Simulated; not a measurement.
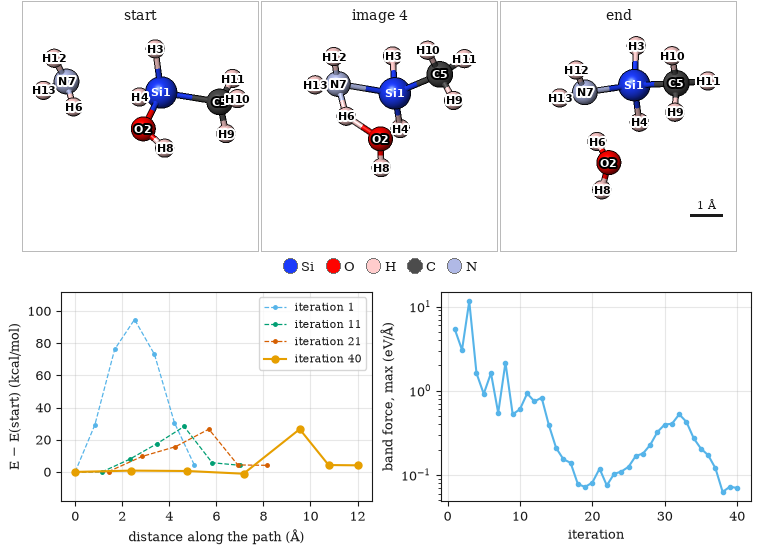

A nudged-elastic-band calculation for CH9NOSi, made up of CH₆OSi and NH$_{3}$. Images are numbered from 0 (start) to 6 (end). The plot follows the band through its iterations. The picture is a ball-and-stick view, seen from a free direction.

Computed with RKS PBE0-D4/def2-SVP. Set-up: 5 movable images; climbing image.

**How did the profile develop, and is the result final?**

The result isn't final. The band hadn't converged when the run stopped after 40 iterations. The largest component of the band force went from 5.4 to 0.07 eV/Å. The barrier read from it is provisional, though the highest image hardly moved in the last two iterations. The largest force component is 0.52 eV/Å at the start and 0.29 eV/Å at the end; unless such forces sit on atoms held in place, that end is no minimum, and the barrier measured from it can be far off. The first iteration put the highest image at 94.7 kcal/mol. Relative to the start the highest point is image 4 at +26.6 kcal/mol and the end lies at +4.1 kcal/mol, but the profile dips to −1.1 kcal/mol at image 3 on the way, so there may be more than one step; on an unconverged band the side maxima are provisional.

Limits of the set-up: the start holds two separate molecules, 2.3 Å apart at their closest, whose relative position is a soft coordinate.

The run took 4.3 min on 4 threads of Arm Neoverse V1 (shared host).
